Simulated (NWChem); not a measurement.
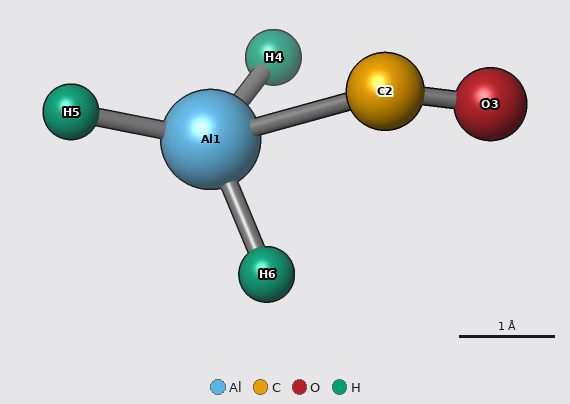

Figure 1. The structure (ball-and-stick view, seen at a tilt; atoms are numbered from 1 in the order of the input). Sticks mark near contacts. Bond lengths as drawn: Al–C 2.09 Å, Al–H 1.54 to 1.58 Å and C–O 1.13 Å.

**Property calculation of CH₃AlO (part 1 of 3)**

- system: CH₃AlO (Al(CO)H3)
- method: revPBE0/6-31++G**, UKS (NWChem 7.3.0)

The geometry comes from this level: GFN2-xTB.

Input file:
```
START calc
memory stack 880 mb heap 220 mb global 1100 mb
GEOMETRY units angstroms
zmatrix
  Al
  C 1 r2
  O 2 r3 1 a3
  H 1 r4 2 a4 3 d4
  H 1 r5 4 a5 2 d5
  H 1 r6 5 a6 4 d6
variables
  r2 2.093612
  r3 1.1255
  a3 141.15539
  r4 1.576752
  a4 78.41573
  d4 -62.07753
  r5 1.544892
  a5 118.13175
  d5 133.5215
  r6 1.576944
  a6 118.13178
  d6 -157.66105
end
END
BASIS "ao basis" cartesian
Al library 6-31++G**
C library 6-31++G**
O library 6-31++G**
H library 6-31++G**
END
DFT
xc revpbe 0.75 cpbe96 1.0 hfexch 0.25
odft
grid medium
mulliken
noprint "final vectors analysis"
END
PROPERTY
efieldgrad
octupole
quadrupole
mulliken
END
TASK dft property
```

Hardware: 1 thread of AMD EPYC (Zen 3), 24 GiB of memory available, shared host.

Launched with:
```bash
nwchem calc.nw > calc.out
```

Log:
```
Northwest Computational Chemistry Package (NWChem) 7.3.0
             --------------------------------------------------------

           Job information
           ---------------

    nwchem branch   = 7.3.0
    use scalapack   = T
    input           = calc.nw
    prefix          = calc.
    data base       = ./calc.db
    status          = startup
    nproc           =        1

           Memory information
           ------------------

    heap     =     28835836 doubles =      220.0 Mbytes
    stack    =    115343361 doubles =      880.0 Mbytes
    global   =    144179200 doubles =     1100.0 Mbytes (distinct from heap & stack)
    total    =    288358397 doubles =     2200.0 Mbytes
    verify   = yes
    hardfail = no

           Directory information
           ---------------------

  0 permanent = .
  0 scratch   = .

                                NWChem Input Module
                                -------------------

 Scaling coordinates for geometry "geometry" by  1.889725989
 (inverse scale =  0.529177249)

 C1  symmetry detected

                             Geometry "geometry" -> ""
                             -------------------------

 Output coordinates in angstroms (scale by  1.889725989 to convert to a.u.)

  No.       Tag          Charge          X              Y              Z
 ---- ---------------- ---------- -------------- -------------- --------------
    1 Al                  13.0000     0.00035933    -1.21210494     0.04434378
    2 C                    6.0000    -0.00298998     0.83911632    -0.37481169
    3 O                    8.0000     0.00114864     1.83929844     0.14129766
    4 H                    1.0000     1.37029756    -0.75707817     0.67866765
    5 H                    1.0000    -0.00815785    -2.47987432    -0.83848098
    6 H                    1.0000    -1.35806024    -0.75476870     0.70183310

      Atomic Mass
      -----------

      Al                26.981540
      C                 12.000000
      O                 15.994910
      H                  1.007825

 Effective nuclear repulsion energy (a.u.)      81.5172504623

            Nuclear Dipole moment (a.u.)
            ----------------------------
        X                 Y               Z
 ---------------- ---------------- ----------------
    -0.0000000000     0.0000000000     0.0000000000

                                Z-matrix (user)
                                --------

 Units are Angstrom for bonds and degrees for angles

      Type          Name      I     J     K     L     M      Value
      ----------- --------  ----- ----- ----- ----- ----- ----------
    1 Stretch      r2          2     1                       2.09361
    2 Stretch      r3          3     2                       1.12550
    3 Bend         a3          3     2     1               141.15539
    4 Stretch      r4          4     1                       1.57675
    5 Bend         a4          4     1     2                78.41573
    6 Torsion      d4          4     1     2     3         -62.07753
    7 Stretch      r5          5     1                       1.54489
    8 Bend         a5          5     1     4               118.13175
    9 Torsion      d5          5     1     4     2         133.52150
   10 Stretch      r6          6     1                       1.57694
   11 Bend         a6          6     1     5               118.13178
   12 Torsion      d6          6     1     5     4        -157.66105

            XYZ format geometry
            -------------------
     6
 geometry
 Al                    0.00035933    -1.21210494     0.04434378
 C                    -0.00298998     0.83911632    -0.37481169
 O                     0.00114864     1.83929844     0.14129766
 H                     1.37029756    -0.75707817     0.67866765
 H                    -0.00815785    -2.47987432    -0.83848098
 H                    -1.35806024    -0.75476870     0.70183310

 ==============================================================================
                                internuclear distances
 ------------------------------------------------------------------------------
       center one      |      center two      | atomic units |  angstroms
 ------------------------------------------------------------------------------
    2 C                |   1 Al               |     3.95635  |     2.09361
    3 O                |   2 C                |     2.12689  |     1.12550
    4 H                |   1 Al               |     2.97963  |     1.57675
    5 H                |   1 Al               |     2.91942  |     1.54489
    6 H                |   1 Al               |     2.97999  |     1.57694
 ------------------------------------------------------------------------------
                         number of included internuclear distances:          5
 ==============================================================================

 ==============================================================================
                                 internuclear angles
 ------------------------------------------------------------------------------
        center 1       |       center 2       |       center 3       |  degrees
 ------------------------------------------------------------------------------
    2 C                |   1 Al               |   4 H                |    78.42
    2 C                |   1 Al               |   5 H                |   133.60
    2 C                |   1 Al               |   6 H                |    78.34
    4 H                |   1 Al               |   5 H                |   118.13
    4 H                |   1 Al               |   6 H                |   119.80
    5 H                |   1 Al               |   6 H                |   118.13
    1 Al               |   2 C                |   3 O                |   141.16
 ------------------------------------------------------------------------------
                            number of included internuclear angles:          7
 ==============================================================================

                      Basis "ao basis" -> "" (cartesian)
                      -----
  [basis functions not shown]

 Summary of "ao basis" -> "" (cartesian)
 ------------------------------------------------------------------------------
       Tag                 Description            Shells   Functions and Types
 ---------------- ------------------------------  ------  ---------------------
 Al                        6-31++G**                10       23   5s4p1d
 C                         6-31++G**                 8       19   4s3p1d
 O                         6-31++G**                 8       19   4s3p1d
 H                         6-31++G**                 4        6   3s1p

  pbe96 is a nonlocal functional; adding pw91lda local functional.
                              NWChem Property Module
                              ----------------------

  itol2e modified to match energy
  convergence criterion.

                                 NWChem DFT Module
                                 -----------------

 Summary of "ao basis" -> "ao basis" (cartesian)
 ------------------------------------------------------------------------------
       Tag                 Description            Shells   Functions and Types
 ---------------- ------------------------------  ------  ---------------------
 Al                        6-31++G**                10       23   5s4p1d
 C                         6-31++G**                 8       19   4s3p1d
 O                         6-31++G**                 8       19   4s3p1d
 H                         6-31++G**                 4        6   3s1p

  Caching 1-el integrals
  itol2e modified to match energy
  convergence criterion.

            General Information
            -------------------
          SCF calculation type: DFT
          Wavefunction type:  spin polarized.
          No. of atoms     :     6
          No. of electrons :    30
           Alpha electrons :    15
            Beta electrons :    15
          Charge           :     0
          Spin multiplicity:     1
          Use of symmetry is: off; symmetry adaption is: off
          Maximum number of iterations:  50
          AO basis - number of functions:    79
                     number of shells:    38
          Convergence on energy requested:  1.00D-07
          Convergence on density requested:  1.00D-05
          Convergence on gradient requested:  5.00D-04

              XC Information
              --------------
                     Hartree-Fock (Exact) Exchange  0.250
                        RevPBE Exchange Functional  0.750
            Perdew 1991 LDA Correlation Functional  1.000 local
           PerdewBurkeErnz. Correlation Functional  1.000 non-local

             Grid Information
             ----------------
          Grid used for XC integration:  fine
          Radial quadrature: Mura-Knowles
          Angular quadrature: Lebedev.
          Tag              B.-S. Rad. Rad. Pts. Rad. Cut. Ang. Pts.
          ---              ---------- --------- --------- ---------
          Al                  1.25      123          12.0       770
          C                   0.70       70          14.0       590
          O                   0.60       70          15.0       590
          H                   0.35       60          14.0       590
          Grid pruning is: on
          Number of quadrature shells:   443
          Spatial weights used:  Erf1

          Convergence Information
          -----------------------
          Convergence aids based upon iterative change in
          total energy or number of iterations.
          Levelshifting, if invoked, occurs when the
          HOMO/LUMO gap drops below (HL_TOL):  1.00D-02
          DIIS, if invoked, will attempt to extrapolate
          using up to (NFOCK): 10 stored Fock matrices.

                    Damping( 0%)  Levelshifting(0.5)       DIIS
                  --------------- ------------------- ---------------
          dE  on:    start            ASAP                start
          dE off:    2 iters         50 iters            50 iters

      Screening Tolerance Information
      -------------------------------
          Density screening/tol_rho:  1.00D-11
          AO Gaussian exp screening on grid/accAOfunc:  16
          CD Gaussian exp screening on grid/accCDfunc:  20
          XC Gaussian exp screening on grid/accXCfunc:  20
          Schwarz screening/accCoul:  1.00D-08

      Superposition of Atomic Density Guess
      -------------------------------------

 Sum of atomic energies:        -355.77548765

      Non-variational initial energy
      ------------------------------

 Total energy =    -356.577559
 1-e energy   =    -653.049542
 2-e energy   =     214.954732
 HOMO         =      -0.339435
 LUMO         =      -0.017321

   Time after variat. SCF:      0.3

     ---------------------------------------------
      Total Density - Mulliken Population Analysis
     ---------------------------------------------

    Atom       Charge   Shell Charges
 -----------   ------   -------------------------------------------------------
    1 Al  13    12.54   2.00  2.00  5.97  0.90  1.17  0.15  0.11  0.13 -0.02  0.12
    2 C    6     5.46   2.00  0.80  1.27  0.80  0.39  0.11  0.05  0.04
    3 O    8     8.39   2.00  0.96  2.97  0.89  1.59 -0.05  0.01  0.03
    4 H    1     1.22   0.48  0.70  0.03  0.00
    5 H    1     1.19   0.48  0.67  0.02  0.00
    6 H    1     1.22   0.48  0.70  0.03  0.00

     --------------------------------------------
      Spin Density - Mulliken Population Analysis
     --------------------------------------------

    Atom       Charge   Shell Charges
 -----------   ------   -------------------------------------------------------
    1 Al  13     0.00   0.00  0.00  0.00  0.00  0.00  0.00  0.00  0.00  0.00  0.00
    2 C    6     0.00   0.00  0.00  0.00  0.00  0.00  0.00  0.00  0.00
    3 O    8     0.00   0.00  0.00  0.00  0.00  0.00  0.00  0.00  0.00
    4 H    1     0.00   0.00  0.00  0.00  0.00
    5 H    1     0.00   0.00  0.00  0.00  0.00
    6 H    1     0.00   0.00  0.00  0.00  0.00
   Time prior to 1st pass:      0.3

 Grid_pts file          = ./calc.gridpts.0
 Record size in doubles =  12289        No. of grid_pts per rec  =   3070
 Max. records in memory =    124        Max. recs in file   = *********

           Memory utilization after 1st SCF pass:
           Heap Space remaining (MW):        0.00                 452
          Stack Space remaining (MW):      115.34           115342484

   convergence    iter        energy       DeltaE   RMS-Dens  Diis-err    time
 ---------------- ----- ----------------- --------- --------- ---------  ------
 d= 0,ls=0.0,diis     1   -357.3237333113 -4.39D+02  7.26D-03  1.36D-01     1.7
                                                     7.26D-03  1.36D-01
 d= 0,ls=0.0,diis     2   -357.1765914229  1.47D-01  4.31D-03  5.60D-01     3.0
                                                     4.31D-03  5.60D-01
 d= 0,ls=0.0,diis     3   -357.3887041184 -2.12D-01  9.80D-04  9.32D-03     4.4
                                                     9.80D-04  9.32D-03
 d= 0,ls=0.0,diis     4   -357.3921553923 -3.45D-03  3.39D-04  9.32D-04     5.7
                                                     3.39D-04  9.32D-04
 d= 0,ls=0.0,diis     5   -357.3926935054 -5.38D-04  5.67D-05  8.65D-06     7.1
                                                     5.67D-05  8.65D-06
  Resetting Diis
 d= 0,ls=0.0,diis     6   -357.3927004856 -6.98D-06  9.40D-06  2.77D-07     8.4
                                                     9.40D-06  2.77D-07
 d= 0,ls=0.0,diis     7   -357.3927006819 -1.96D-07  1.71D-06  7.99D-09     9.8
                                                     1.71D-06  7.99D-09
 d= 0,ls=0.0,diis     8   -357.3927006838 -1.90D-09  7.44D-07  7.27D-09    11.1
                                                     7.44D-07  7.27D-09

         Total DFT energy =     -357.392700683781
      One electron energy =     -654.278259197029
           Coulomb energy =      248.916923952257
    Exchange-Corr. energy =      -33.548615901304
 Nuclear repulsion energy =       81.517250462295

 Numeric. integr. density =       30.000000896715

     Total iterative time =     10.8s

     ---------------------------------------------
      Total Density - Mulliken Population Analysis
     ---------------------------------------------

    Atom       Charge   Shell Charges
 -----------   ------   -------------------------------------------------------
    1 Al  13    12.56   2.00  1.99  5.96  0.89  1.40  0.04 -0.04  0.18 -0.01  0.15
    2 C    6     5.85   1.99  0.82  1.67  0.75  0.44  0.07  0.06  0.05
    3 O    8     8.09   1.99  0.94  2.84  0.95  1.37 -0.02 -0.02  0.03
    4 H    1     1.17   0.48  0.66  0.03  0.00
    5 H    1     1.15   0.49  0.63  0.03  0.00
    6 H    1     1.17   0.48  0.66  0.03  0.00

     --------------------------------------------
      Spin Density - Mulliken Population Analysis
     --------------------------------------------

    Atom       Charge   Shell Charges
 -----------   ------   -------------------------------------------------------
    1 Al  13    -0.00   0.00 -0.00  0.00  0.00  0.00  0.00  0.00 -0.00 -0.00 -0.00
    2 C    6    -0.00  -0.00  0.00  0.00 -0.00 -0.00  0.00  0.00  0.00
    3 O    8     0.00   0.00 -0.00 -0.00  0.00  0.00  0.00  0.00 -0.00
    4 H    1     0.00  -0.00 -0.00  0.00  0.00
    5 H    1     0.00  -0.00 -0.00  0.00 -0.00
    6 H    1     0.00  -0.00  0.00  0.00  0.00

     -------------------------------------------
      Total Density - Lowdin Population Analysis
     -------------------------------------------

    Atom       Charge   Shell Charges
 -----------   ------   -------------------------------------------------------
    1 Al  13    12.84   2.00  1.97  5.89  0.31  1.23  0.17  0.44  0.08  0.15  0.58
    2 C    6     5.83   1.97  0.43  1.48  0.34  0.75  0.08  0.18  0.59
    3 O    8     8.13   1.98  0.73  2.66  0.40  1.46  0.13  0.26  0.52
    4 H    1     1.06   0.47  0.51  0.08  0.01
    5 H    1     1.07   0.47  0.51  0.08  0.01
    6 H    1     1.06   0.47  0.51  0.08  0.01

     ------------------------------------------
      Spin Density - Lowdin Population Analysis
     ------------------------------------------
```

Cost: the NWChem run behind this (6 atoms in its input) took 12 s on one thread of AMD EPYC 7B13 (Zen 3). The machine was shared, so the time is rough.
